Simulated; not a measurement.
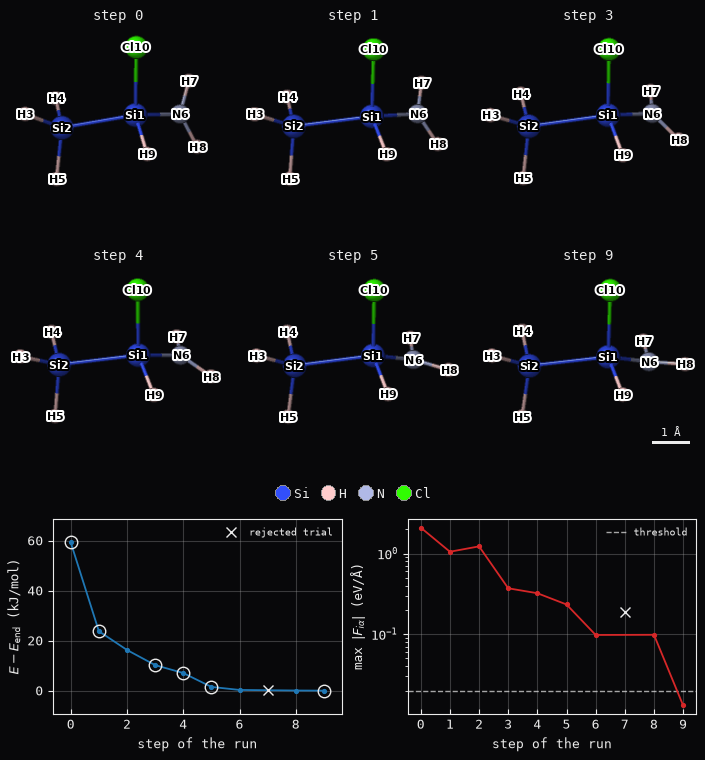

Frames of a relaxation of Si2NH6Cl, marked on the history of the run. Style: ball-and-stick. Shown from a free direction.

The run prepares the start of a later molecular dynamics calculation, from a guessed geometry.

The calculation used RKS PBE-D4/6-31G* in the program.

Input file:
```yaml
crystal:
  periodic: [false, false, false]
  atoms:
    - { symbol: Si, position_ang: [0.0, 0.0, 0.0] }
    - { symbol: Si, position_ang: [0.0, 0.0, 2.22] }
    - { symbol: H, position_ang: [-1.3148, -0.4067, 2.7074] }
    - { symbol: H, position_ang: [1.0096, -0.9353, 2.7074] }
    - { symbol: H, position_ang: [0.3052, 1.342, 2.7074] }
    - { symbol: "N", position_ang: [1.7163, 0.0, -0.6061] }
    - { symbol: H, position_ang: [2.2145, -0.918, -0.7868] }
    - { symbol: H, position_ang: [2.2175, 0.918, -0.7783] }
    - { symbol: H, position_ang: [-0.6877, 1.1914, -0.4862] }
    - { symbol: Cl, position_ang: [-1.0032, -1.7381, -0.7093] }
basis:
  gaussian: { orbitals: "6-31G*" }
hamiltonian:
  xc: pbe
  dispersion: d4
relax:
  f_tol: 0.02
  max_steps: 40
```

Launched with:
```bash
dft run input.yaml --threads 1 --pin off --max-ram 2048MiB --backend cpu --events-out ev --progress --plain --runs-dir out
```

### Describe the path.

After 8 accepted moves (9 points after the start) the energy has fallen by 59.2 kJ/mol. Largest force component: 2.1 eV/Å at the start, 0.013 eV/Å at the end. The line search rejected the trial step at point 7 of the run, counted from 0. The atom that moves furthest after the best rigid fit is H8 (0.94 Å). By element the largest moves are H 0.94 Å, N 0.21 Å, Cl 0.14 Å, Si 0.10 Å. Some distances before and after: Si1–Si2 2.220 → 2.343 Å, Si1–N6 1.820 → 1.734 Å, N6–H7 1.060 → 1.021 Å, Si1–H9 1.459 → 1.497 Å. Bond angles that change, for instance: H7–N6–H8 120.0° → 110.3°, N6–Si1–Cl10 109.5° → 115.5°, Si2–Si1–H9 109.5° → 114.7°. From step 0 to 1: H8 moves most (0.19 Å), energy −35.5 kJ/mol. From step 1 to 3: H7 moves most (0.34 Å), energy −13.5 kJ/mol. From step 3 to 4: H7 moves most (0.20 Å), energy −3.17 kJ/mol. From step 4 to 5: H8 moves most (0.20 Å), energy −5.55 kJ/mol. From step 5 to 9: H8 moves most (0.17 Å), energy −1.48 kJ/mol.

```csv
step,"E − E(0), kJ/mol","largest force component, eV/Å",note
0,0.00,2.0918,
1,-35.50,1.0515,
2,-42.99,1.2261,
3,-49.04,0.3706,
4,-52.21,0.3219,
5,-57.76,0.2335,
6,-58.97,0.0978,
7,-58.92,0.1885,rejected
8,-59.20,0.0983,
9,-59.25,0.0131,
```

Time and hardware: the PBE-D4/6-31G* relaxation behind this (10 atoms in its input) took 25 s (wall time) on one thread of Intel Xeon Platinum 8488C (Sapphire Rapids), with a peak memory of 0.14 GiB. The host was shared with other jobs. The program was a development build.
